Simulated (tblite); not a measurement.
# C8H10NP: the cost of one run

Programs: tblite 0.8.0 and PySCF 2.14.0, with density-fitted response routines of our own. Each step states its level of theory. These are calculated values for one molecule in the gas phase, unless marked as measured. Atoms count from 0, in the outputs and in this text.

### Step 1. Starting geometry

20 atoms, charge 0, multiplicity 1; geometry from: force field or distance geometry start.

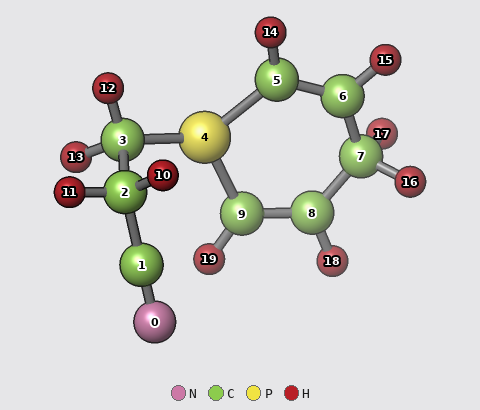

The starting geometry (nitrogen pink, carbon green, phosphorus yellow, hydrogen red), atoms numbered.

### Step 2. Optimising the geometry with GFN2-xTB

The job: settings as JSON, then the geometry in Å.

```
{"job": {"kind": "relax", "xc": "GFN2-xTB", "basis": "xTB"}, "charge": 0, "multiplicity": 1}
N      2.524000     1.672700     1.490500
C      2.570800     0.742300     0.825400
C      2.643500    -0.470700     0.002800
C      1.781200    -0.326300    -1.268400
P      0.107800    -0.065300    -0.860800
C     -1.057300    -1.399000    -0.547200
C     -2.183200    -1.096700     0.118200
C     -2.554500     0.211100     0.613000
C     -1.661900     1.328100     0.618900
C     -0.460400     1.389300     0.027500
H      2.375000    -1.349900     0.595600
H      3.686600    -0.562000    -0.374500
H      1.947000    -1.274400    -1.812500
H      2.275300     0.467800    -1.860500
H     -0.900400    -2.438400    -0.855300
H     -2.862100    -1.949200     0.306300
H     -2.928000     0.072600     1.672200
H     -3.495900     0.517700     0.057700
H     -1.961900     2.254100     1.155400
H      0.149400     2.286800     0.092800
```

Launch:

```bash
$ OMP_NUM_THREADS=1 python probes_run.py task.json out
```

The driver reads the jobs from task.json and runs them one after another.

**Question.** How long does this first job take on 1 thread of Arm Neoverse V1, shared host, and how much memory does it need?

About 1.1 s, with a peak of 0.18 GiB.
